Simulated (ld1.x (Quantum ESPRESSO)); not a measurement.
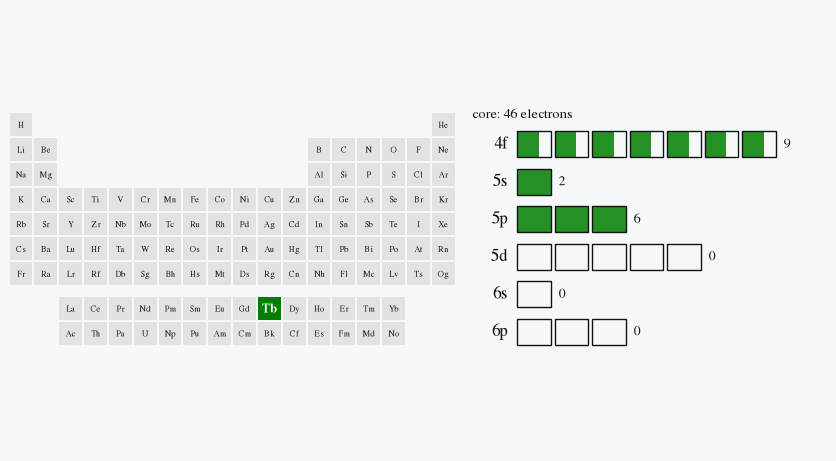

Left, the place of terbium in the periodic table; right, the valence shells of the reference configuration: a box for each of the 2l + 1 orbitals, shaded by the share of the shell that is filled, with the electron count at the right.

Tb: pseudopotential generation (part 1 of 2)

System: terbium (Tb, Z = 65), core [Kr] 4d10, reference valence 4f9 5s2 5p6 5d0 6s0 6p0 (an ion of charge +2), valence charge 19.
Method: TM semilocal potential, BP86, scalar-relativistic, made with ld1.x (Quantum ESPRESSO) 7.5.

**Summary**

- outcome: generated; 4f isn't converged at 400 Ry in the Bessel test
- largest excitation error: +887 meV (all-electron minus pseudo) for 4f8 5s2 5p6 5d0 6s2 6p0, out of 7 test configurations
- range over which the phases arctan(r u′/u) at the test radius agree within 0.05 rad (a looser test near the poles than one of phase shifts): s: up to about -1.4 Ry; p: up to about -0.8 Ry; d: up to about 1.9 Ry; f: over the whole range computed
- hardware: 1 CPU thread, shared host
- wall time: 2.5 s

**Remarks**

An excitation error of 887 meV in its own tests makes this a poorly transferable potential. In the spherical-Bessel test 4f stands at −1.263 Ry at the top cutoff of 400 Ry, still falling, against −1.242 Ry all-electron. No cutoff can be given, and the search for ghost states has no verdict.

**The input**
```
 &input
   title='Tb', zed=65., rel=1, dft='BP', iswitch=3,
   config='[Xe] 4f9 5d0 6s0 6p0',
   nld=4, rlderiv=2.85, eminld=-7.0, emaxld=5.0, deld=0.02
 /
 &inputp
   pseudotype=1, tm=.true., lloc=1,
   nlcc=.true.,
   file_pseudopw='Tb.pp', file_wfcaegen='ae.wfc', file_wfcncgen='nc.wfc'
 /
4
5S  1  0   2.00   0.00  1.70  1.70  0.0
5D  3  2   0.00   0.00  2.60  2.60  0.0
4F  4  3   9.00   0.00  0.75  0.75  0.0
5P  2  1   6.00   0.00  2.50  2.50  0.0
 &test
   configts(1)='4f9 5s2 5p6 5d0 6s0 6p0'
 /
```

**Input of the test run**
```
 &input
   title='Tb', zed=65., rel=1, dft='BP', iswitch=2,
   config='[Xe] 4f9 5d0 6s0 6p0'
 /
 &test
   file_pseudo='Tb.pp', nconf=8,
   configts(1)='4f9 5s2 5p6 5d0 6s0 6p0',
   configts(2)='4f9 5s2 5p6 5d0 6s2 6p0',
   configts(3)='4f9 5s2 5p6 5d0 6s1 6p0',
   configts(4)='4f8 5s2 5p6 5d0 6s0 6p0',
   configts(5)='4f8 5s2 5p6 5d1 6s2 6p0',
   configts(6)='4f10 5s2 5p6 5d0 6s0 6p0',
   configts(7)='4f9 5s2 5p6 5d1 6s1 6p0',
   configts(8)='4f8 5s2 5p6 5d0 6s2 6p0'
 /
```

Command:
```bash
ld1.x < Tb.in > Tb.out
```

**Log**
```
     Program LD1 v.7.5
     --------------------------- All-electron run ----------------------------

     Tb
     scalar relativistic calculation

     atomic number is 65.00
     dft =BP   lsd =0 sic =0 latt =0  beta=0.20 tr2=1.0E-14
     Exchange-correlation= BP
                           (   1   1   1   1   0   0   0)
     mesh =1263 r(mesh) =  99.54529 a.u. xmin = -7.00 dx = 0.01250
     1 Ry =  13.60569312 eV, c = 137.03599908

     n l     nl                  e(Ry)          e(Ha)          e(eV)
     1 0     1S 1( 2.00)     -3813.3790     -1906.6895    -51883.6648
     2 0     2S 1( 2.00)      -632.9669      -316.4834     -8611.9529
     2 1     2P 1( 6.00)      -562.5337      -281.2669     -7653.6614
     3 0     3S 1( 2.00)      -141.1777       -70.5889     -1920.8208
     3 1     3P 1( 6.00)      -119.4590       -59.7295     -1625.3231
     4 0     4S 1( 2.00)       -28.7706       -14.3853      -391.4439
     4 1     4P 1( 6.00)       -21.6224       -10.8112      -294.1871
     3 2     3D 1(10.00)       -91.1684       -45.5842     -1240.4096
     5 0     5S 1( 2.00)        -4.5220        -2.2610       -61.5253
     5 1     5P 1( 6.00)        -2.8508        -1.4254       -38.7874
     4 2     4D 1(10.00)       -11.8148        -5.9074      -160.7490
     4 3     4F 1( 9.00)        -1.2424        -0.6212       -16.9039
     5 2     5D 1( 0.00)        -0.9952        -0.4976       -13.5400
     6 0     6S 1( 0.00)        -1.0309        -0.5154       -14.0260
     6 1     6P 1( 0.00)        -0.7183        -0.3591        -9.7725

     final scf error:  1.0E-14 reached in  34 iterations

     Etot =  -23419.868653 Ry,  -11709.934327 Ha, -318643.545878 eV

     Ekin =   25209.096608 Ry,   12604.548304 Ha,  342987.232361 eV
     Encl =  -57169.992413 Ry,  -28584.996206 Ha, -777837.372613 eV
     Eh   =    9055.495495 Ry,    4527.747748 Ha,  123206.292784 eV
     Exc  =    -514.468344 Ry,    -257.234172 Ha,   -6999.698410 eV

     normalization and overlap integrals

     s(1S/1S) =  1.000000  <r> =   0.0215  <r2> =    0.0006  r(max) =   0.0136
     s(2S/2S) =  1.000000  <r> =   0.0915  <r2> =    0.0099  r(max) =   0.0772
     s(2P/2P) =  1.000000  <r> =   0.0809  <r2> =    0.0080  r(max) =   0.0632
     s(3S/3S) =  1.000000  <r> =   0.2393  <r2> =    0.0654  r(max) =   0.2205
     s(3P/3P) =  1.000000  <r> =   0.2381  <r2> =    0.0657  r(max) =   0.2150
     s(4S/4S) =  1.000000  <r> =   0.5414  <r2> =    0.3309  r(max) =   0.5031
     s(4P/4P) =  1.000000  <r> =   0.5737  <r2> =    0.3744  r(max) =   0.5289
     s(3D/3D) =  1.000000  <r> =   0.2165  <r2> =    0.0551  r(max) =   0.1761
     s(5S/5S) =  1.000000  <r> =   1.3250  <r2> =    1.9763  r(max) =   1.1772
     s(5P/5P) =  1.000000  <r> =   1.5599  <r2> =    2.7628  r(max) =   1.3507
     s(4D/4D) =  1.000000  <r> =   0.6240  <r2> =    0.4521  r(max) =   0.5491
     s(4F/4F) =  1.000000  <r> =   0.8925  <r2> =    1.0794  r(max) =   0.5561
     s(5D/5D) =  1.000000  <r> =   2.4486  <r2> =    7.0287  r(max) =   1.9408
     s(6S/6S) =  1.000000  <r> =   3.4241  <r2> =   13.1601  r(max) =   3.0438
     s(6P/6P) =  1.000000  <r> =   4.3190  <r2> =   20.9473  r(max) =   3.8598

     ------------------------ End of All-electron run ------------------------

     --------------------- Generating NC pseudopotential ---------------------

      Generating local pot.: lloc=1, matching radius rcloc =   2.5000

      Computing core charge for nlcc:

       r > 0.79 : true rho core
       r < 0.79 : rho core = a sin(br)/r    a=  46.19  b=   3.33

      Integrated core pseudo-charge :  14.76

      Wfc   5S  rcut= 1.691  Using Troullier-Martins method

      Wfc   5D  rcut= 2.587  Using Troullier-Martins method

      Wfc   4F  rcut= 0.741  Using Troullier-Martins method

     ------------------- End of pseudopotential generation -------------------

     --------------------------- All-electron run ----------------------------

     Tb
     scalar relativistic calculation

     atomic number is 65.00
     dft =BP   lsd =0 sic =0 latt =0  beta=0.20 tr2=1.0E-14
     Exchange-correlation= BP
                           (   1   1   1   1   0   0   0)
     mesh =1263 r(mesh) =  99.54529 a.u. xmin = -7.00 dx = 0.01250
     1 Ry =  13.60569312 eV, c = 137.03599908

     n l     nl                  e(Ry)          e(Ha)          e(eV)
     1 0     1S 1( 2.00)     -3813.3790     -1906.6895    -51883.6648
     2 0     2S 1( 2.00)      -632.9669      -316.4834     -8611.9529
     2 1     2P 1( 6.00)      -562.5337      -281.2669     -7653.6614
     3 0     3S 1( 2.00)      -141.1777       -70.5889     -1920.8208
     3 1     3P 1( 6.00)      -119.4590       -59.7295     -1625.3231
     4 0     4S 1( 2.00)       -28.7706       -14.3853      -391.4439
     4 1     4P 1( 6.00)       -21.6224       -10.8112      -294.1871
     3 2     3D 1(10.00)       -91.1684       -45.5842     -1240.4096
     5 0     5S 1( 2.00)        -4.5220        -2.2610       -61.5253
     5 1     5P 1( 6.00)        -2.8508        -1.4254       -38.7874
     4 2     4D 1(10.00)       -11.8148        -5.9074      -160.7490
     4 3     4F 1( 9.00)        -1.2424        -0.6212       -16.9039
     5 2     5D 1( 0.00)        -0.9952        -0.4976       -13.5400
     6 0     6S 1( 0.00)        -1.0309        -0.5154       -14.0260
     6 1     6P 1( 0.00)        -0.7183        -0.3591        -9.7725

     final scf error:  1.0E-14 reached in  34 iterations

     Etot =  -23419.868653 Ry,  -11709.934327 Ha, -318643.545878 eV

     Ekin =   25209.096608 Ry,   12604.548304 Ha,  342987.232361 eV
     Encl =  -57169.992413 Ry,  -28584.996206 Ha, -777837.372613 eV
     Eh   =    9055.495495 Ry,    4527.747748 Ha,  123206.292784 eV
     Exc  =    -514.468344 Ry,    -257.234172 Ha,   -6999.698410 eV

     normalization and overlap integrals

     s(1S/1S) =  1.000000  <r> =   0.0215  <r2> =    0.0006  r(max) =   0.0136
     s(2S/2S) =  1.000000  <r> =   0.0915  <r2> =    0.0099  r(max) =   0.0772
     s(2P/2P) =  1.000000  <r> =   0.0809  <r2> =    0.0080  r(max) =   0.0632
     s(3S/3S) =  1.000000  <r> =   0.2393  <r2> =    0.0654  r(max) =   0.2205
     s(3P/3P) =  1.000000  <r> =   0.2381  <r2> =    0.0657  r(max) =   0.2150
     s(4S/4S) =  1.000000  <r> =   0.5414  <r2> =    0.3309  r(max) =   0.5031
     s(4P/4P) =  1.000000  <r> =   0.5737  <r2> =    0.3744  r(max) =   0.5289
     s(3D/3D) =  1.000000  <r> =   0.2165  <r2> =    0.0551  r(max) =   0.1761
     s(5S/5S) =  1.000000  <r> =   1.3250  <r2> =    1.9763  r(max) =   1.1772
     s(5P/5P) =  1.000000  <r> =   1.5599  <r2> =    2.7628  r(max) =   1.3507
     s(4D/4D) =  1.000000  <r> =   0.6240  <r2> =    0.4521  r(max) =   0.5491
     s(4F/4F) =  1.000000  <r> =   0.8925  <r2> =    1.0794  r(max) =   0.5561
     s(5D/5D) =  1.000000  <r> =   2.4486  <r2> =    7.0287  r(max) =   1.9408
     s(6S/6S) =  1.000000  <r> =   3.4241  <r2> =   13.1601  r(max) =   3.0438
     s(6P/6P) =  1.000000  <r> =   4.3190  <r2> =   20.9473  r(max) =   3.8598

     ------------------------ End of All-electron run ------------------------

     Computing logarithmic derivative in   2.84164
     Computing logarithmic derivative in   2.84164
     Computing the partial wave expansion
     R is outside the sphere for l=    0 j= 0.00
       no projector for channel:   1
     R is outside the sphere for l=    2 j= 0.00
     R is outside the sphere for l=    3 j= 0.00

     ---------------------- Testing the pseudopotential ----------------------

     Tb
     scalar relativistic calculation

     atomic number is 65.00   valence charge is 19.00
     dft =BP   lsd =0 sic =0 latt =0  beta=0.20 tr2=1.0E-14
     mesh =1263 r(mesh) =  99.54529 xmin = -7.00 dx = 0.01250

     n l     nl             e AE (Ry)        e PS (Ry)    De AE-PS (Ry)
     4 3     4F   1( 9.00)       -1.24241       -1.24177       -0.00064
     1 0     5S   1( 2.00)       -4.52203       -4.52204        0.00001
     2 1     5P   1( 6.00)       -2.85082       -2.85082        0.00000
     3 2     5D   1( 0.00)       -0.99517       -0.99517        0.00000
     2 0     6S   1( 0.00)       -1.03089       -1.05742        0.02653  !
     3 1     6P   1( 0.00)       -0.71826       -0.73612        0.01785  !

     eps = 7.2E-15  iter = 23

     Etot =  -23419.868653 Ry,  -11709.934327 Ha, -318643.545878 eV
     Etotps =  -298.831843 Ry,    -149.415921 Ha,   -4065.814349 eV

     Ekin =     352.224016 Ry,     176.112008 Ha,    4792.251872 eV
     Encl =    -515.597005 Ry,    -257.798502 Ha,   -7015.054623 eV
     Ehrt =     226.463841 Ry,     113.231920 Ha,    3081.197521 eV
     Ecxc =     -77.684453 Ry,     -38.842227 Ha,   -1056.950830 eV
     (Ecc =     -39.670607 Ry,     -19.835303 Ha,    -539.746102 eV)
     Epseu=    -284.238242 Ry,    -142.119121 Ha,   -3867.258289 eV

     ---------------------- End of pseudopotential test ----------------------
```

**Output of the test run (extracts)**
```
     ---------------------- Testing the pseudopotential ----------------------

     Tb
     scalar relativistic calculation

     atomic number is 65.00   valence charge is 19.00
     dft =BP   lsd =0 sic =0 latt =0  beta=0.20 tr2=1.0E-14
     mesh =1263 r(mesh) =  99.54529 xmin = -7.00 dx = 0.01250

     n l     nl             e AE (Ry)        e PS (Ry)    De AE-PS (Ry)
     4 3     4F   1( 9.00)       -1.24241       -1.24177       -0.00064
     1 0     5S   1( 2.00)       -4.52203       -4.52204        0.00001
     2 1     5P   1( 6.00)       -2.85082       -2.85082        0.00000
     3 2     5D   1( 0.00)       -0.99517       -0.99517        0.00000
     2 0     6S   1( 0.00)       -1.03089       -1.05742        0.02653  !
     3 1     6P   1( 0.00)       -0.71826       -0.73612        0.01785  !

     eps = 6.7E-15  iter = 29

     Etot =  -23419.868653 Ry,  -11709.934327 Ha, -318643.545878 eV
     Etotps =  -298.831842 Ry,    -149.415921 Ha,   -4065.814342 eV

     Ekin =     352.224016 Ry,     176.112008 Ha,    4792.251873 eV
     Encl =    -515.597004 Ry,    -257.798502 Ha,   -7015.054611 eV
     Ehrt =     226.463840 Ry,     113.231920 Ha,    3081.197511 eV
     Ecxc =     -77.684453 Ry,     -38.842227 Ha,   -1056.950828 eV
     (Ecc =     -39.670607 Ry,     -19.835303 Ha,    -539.746102 eV)
     Epseu=    -284.238241 Ry,    -142.119121 Ha,   -3867.258286 eV

     ---------------------- End of pseudopotential test ----------------------

     ---------------------- Testing the pseudopotential ----------------------

     Tb
     scalar relativistic calculation

     atomic number is 65.00   valence charge is 19.00
     dft =BP   lsd =0 sic =0 latt =0  beta=0.20 tr2=1.0E-14
     mesh =1263 r(mesh) =  99.54529 xmin = -7.00 dx = 0.01250

     n l     nl             e AE (Ry)        e PS (Ry)    De AE-PS (Ry)
     4 3     4F   1( 9.00)       -0.23103       -0.20765       -0.02339  !
     1 0     5S   1( 2.00)       -3.49792       -3.47580       -0.02211  !
     2 1     5P   1( 6.00)       -1.83199       -1.81146       -0.02053  !
     3 2     5D   1( 0.00)       -0.10520       -0.09261       -0.01259  !
     2 0     6S   1( 2.00)       -0.28264       -0.28609        0.00344
     3 1     6P   1( 0.00)       -0.09182       -0.02755       -0.06428  !

     eps = 8.2E-16  iter = 21

     Etot =  -23421.182858 Ry,  -11710.591429 Ha, -318661.426546 eV
     Etotps =  -300.171640 Ry,    -150.085820 Ha,   -4084.043218 eV
     dEtot_ae =      -1.314205 Ry
     dEtot_ps =      -1.339798 Ry,   Delta E=       0.025593 Ry

     Ekin =     350.664955 Ry,     175.332478 Ha,    4771.039768 eV
     Encl =    -535.430229 Ry,    -267.715115 Ha,   -7284.899389 eV
     Ehrt =     245.058229 Ry,     122.529115 Ha,    3334.187068 eV
     Ecxc =     -78.278708 Ry,     -39.139354 Ha,   -1065.036075 eV
     (Ecc =     -39.670607 Ry,     -19.835303 Ha,    -539.746102 eV)
     Epseu=    -282.185888 Ry,    -141.092944 Ha,   -3839.334589 eV

     ---------------------- End of pseudopotential test ----------------------

     ---------------------- Testing the pseudopotential ----------------------

     Tb
     scalar relativistic calculation

     atomic number is 65.00   valence charge is 19.00
     dft =BP   lsd =0 sic =0 latt =0  beta=0.20 tr2=1.0E-14
     mesh =1263 r(mesh) =  99.54529 xmin = -7.00 dx = 0.01250

     n l     nl             e AE (Ry)        e PS (Ry)    De AE-PS (Ry)
     4 3     4F   1( 9.00)       -0.70024       -0.68551       -0.01473  !
     1 0     5S   1( 2.00)       -3.97222       -3.95892       -0.01329  !
     2 1     5P   1( 6.00)       -2.30491       -2.29275       -0.01216  !
     3 2     5D   1( 0.00)       -0.52355       -0.51523       -0.00832  !
     2 0     6S   1( 1.00)       -0.65626       -0.66786        0.01161  !
     3 1     6P   1( 0.00)       -0.40604       -0.41008        0.00403

     eps = 4.3E-15  iter = 19

     Etot =  -23420.717181 Ry,  -11710.358591 Ha, -318655.090686 eV
     Etotps =  -299.698455 Ry,    -149.849227 Ha,   -4077.605204 eV
     dEtot_ae =      -0.848528 Ry
     dEtot_ps =      -0.866612 Ry,   Delta E=       0.018085 Ry

     Ekin =     351.276828 Ry,     175.638414 Ha,    4779.364719 eV
     Encl =    -526.278070 Ry,    -263.139035 Ha,   -7160.377923 eV
     Ehrt =     236.241599 Ry,     118.120800 Ha,    3214.230703 eV
     Ecxc =     -77.981192 Ry,     -38.990596 Ha,   -1060.988166 eV
     (Ecc =     -39.670607 Ry,     -19.835303 Ha,    -539.746102 eV)
     Epseu=    -282.957619 Ry,    -141.478810 Ha,   -3849.834536 eV

     ---------------------- End of pseudopotential test ----------------------

     ---------------------- Testing the pseudopotential ----------------------

     Tb
     scalar relativistic calculation

     atomic number is 65.00   valence charge is 19.00
     dft =BP   lsd =0 sic =0 latt =0  beta=0.20 tr2=1.0E-14
     mesh =1263 r(mesh) =  99.54529 xmin = -7.00 dx = 0.01250

     n l     nl             e AE (Ry)        e PS (Ry)    De AE-PS (Ry)
     4 3     4F   1( 8.00)       -2.52280       -2.51248       -0.01032  !
     1 0     5S   1( 2.00)       -5.63058       -5.61700       -0.01358  !
     2 1     5P   1( 6.00)       -3.88445       -3.87810       -0.00635  !
     3 2     5D   1( 0.00)       -1.81948       -1.80805       -0.01142  !
     2 0     6S   1( 0.00)       -1.65065       -1.70207        0.05141  !
     3 1     6P   1( 0.00)       -1.24736       -1.29091        0.04355  !

     eps = 9.3E-15  iter = 17

     Etot =  -23418.002085 Ry,  -11709.001043 Ha, -318618.149924 eV
     Etotps =  -296.973100 Ry,    -148.486550 Ha,   -4040.524864 eV
     dEtot_ae =       1.866568 Ry
     dEtot_ps =       1.858742 Ry,   Delta E=       0.007826 Ry

     Ekin =     336.787763 Ry,     168.393881 Ha,    4582.230945 eV
     Encl =    -492.921054 Ry,    -246.460527 Ha,   -6706.532593 eV
     Ehrt =     207.021209 Ry,     103.510604 Ha,    2816.667035 eV
     Ecxc =     -76.187116 Ry,     -38.093558 Ha,   -1036.578523 eV
     (Ecc =     -39.670607 Ry,     -19.835303 Ha,    -539.746102 eV)
     Epseu=    -271.673901 Ry,    -135.836951 Ha,   -3696.311728 eV

     ---------------------- End of pseudopotential test ----------------------

     ---------------------- Testing the pseudopotential ----------------------

     Tb
     scalar relativistic calculation

     atomic number is 65.00   valence charge is 19.00
     dft =BP   lsd =0 sic =0 latt =0  beta=0.20 tr2=1.0E-14
     mesh =1263 r(mesh) =  99.54529 xmin = -7.00 dx = 0.01250

     n l     nl             e AE (Ry)        e PS (Ry)    De AE-PS (Ry)
     4 3     4F   1( 8.00)       -0.66696       -0.63783       -0.02913  !
     1 0     5S   1( 2.00)       -3.77610       -3.74154       -0.03456  !
     2 1     5P   1( 6.00)       -2.05638       -2.02934       -0.02705  !
     3 2     5D   1( 1.00)       -0.18760       -0.16674       -0.02086  !
     2 0     6S   1( 2.00)       -0.31844       -0.32781        0.00937  !
     3 1     6P   1( 0.00)       -0.10380       -0.10411        0.00031

     eps = 8.2E-15  iter = 26

     Etot =  -23420.883121 Ry,  -11710.441561 Ha, -318657.348418 eV
     Etotps =  -299.885378 Ry,    -149.942689 Ha,   -4080.148425 eV
     dEtot_ae =      -1.014468 Ry
     dEtot_ps =      -1.053536 Ry,   Delta E=       0.039068 Ry

     Ekin =     336.648293 Ry,     168.324146 Ha,    4580.333362 eV
     Encl =    -528.951245 Ry,    -264.475622 Ha,   -7196.748315 eV
     Ehrt =     239.362196 Ry,     119.681098 Ha,    3256.688585 eV
     Ecxc =     -77.469603 Ry,     -38.734801 Ha,   -1054.027643 eV
     (Ecc =     -39.670607 Ry,     -19.835303 Ha,    -539.746102 eV)
     Epseu=    -269.475019 Ry,    -134.737510 Ha,   -3666.394414 eV

     ---------------------- End of pseudopotential test ----------------------

     ---------------------- Testing the pseudopotential ----------------------

     Tb
     scalar relativistic calculation

     atomic number is 65.00   valence charge is 19.00
     dft =BP   lsd =0 sic =0 latt =0  beta=0.20 tr2=1.0E-14
     mesh =1263 r(mesh) =  99.54529 xmin = -7.00 dx = 0.01250

     n l     nl             e AE (Ry)        e PS (Ry)    De AE-PS (Ry)
     4 3     4F   1(10.00)       -0.26369       -0.27022        0.00653  !
     1 0     5S   1( 2.00)       -3.61948       -3.62913        0.00965  !
     2 1     5P   1( 6.00)       -1.99900       -2.00499        0.00599  !
     3 2     5D   1( 0.00)       -0.35365       -0.35775        0.00411
     2 0     6S   1( 0.00)       -0.53272       -0.54677        0.01404  !
     3 1     6P   1( 0.00)       -0.31280       -0.09384       -0.21896  !

     eps = 1.0E-14  iter = 34

     Etot =  -23420.587983 Ry,  -11710.293992 Ha, -318653.332862 eV
     Etotps =  -299.551432 Ry,    -149.775716 Ha,   -4075.604854 eV
     dEtot_ae =      -0.719330 Ry
     dEtot_ps =      -0.719589 Ry,   Delta E=       0.000259 Ry

     Ekin =     360.868465 Ry,     180.434232 Ha,    4909.865589 eV
     Encl =    -533.699101 Ry,    -266.849550 Ha,   -7261.346184 eV
     Ehrt =     242.755185 Ry,     121.377593 Ha,    3302.852554 eV
     Ecxc =     -78.697606 Ry,     -39.348803 Ha,   -1070.735482 eV
     (Ecc =     -39.670607 Ry,     -19.835303 Ha,    -539.746102 eV)
     Epseu=    -290.778374 Ry,    -145.389187 Ha,   -3956.241330 eV

     ---------------------- End of pseudopotential test ----------------------
```

(Continued in part 2.)
